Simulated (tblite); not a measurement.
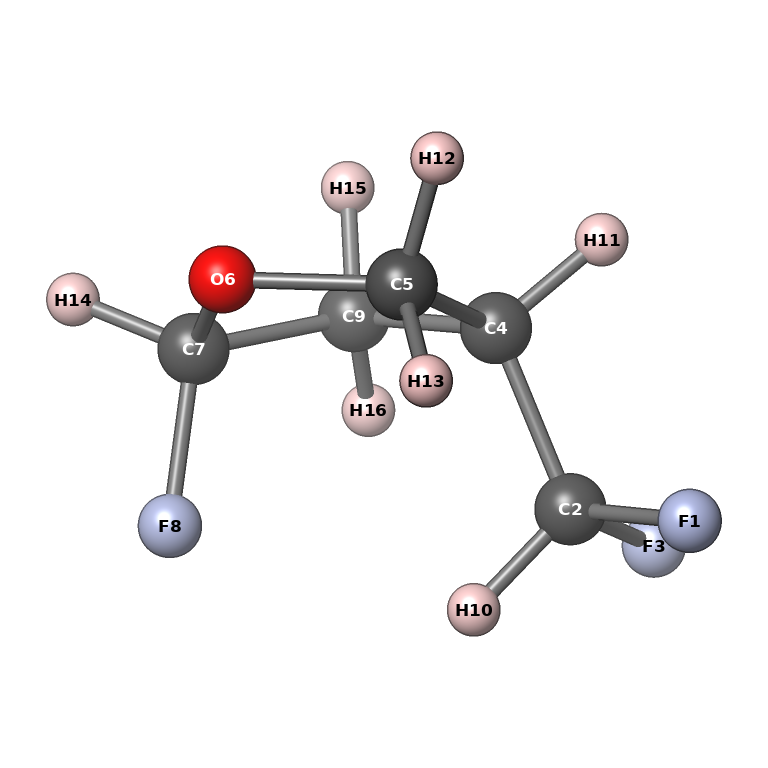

Distant atoms are faded towards the background colour. The geometry was computed by an optimisation with GFN2-xTB. A GFN2-xTB frequency run at this geometry shows a minimum.

Find the stereocentres and stereogenic double bonds.

Centres: C4, C7.

Give the R/S and E/Z labels.

C4: S (priorities C2 > C5 > C9 > H11); C7: R (priorities F8 > O6 > C9 > H14).

Give a SMILES with the stereochemistry.

FC(F)[C@@H]1CO[C@H](F)C1

Run time: the GFN2-xTB harmonic vibrations run behind this (16 atoms in its input) took 0.46 s on one thread of Arm Neoverse V1, with a peak memory of 0.18 GiB. The host was shared with other jobs.
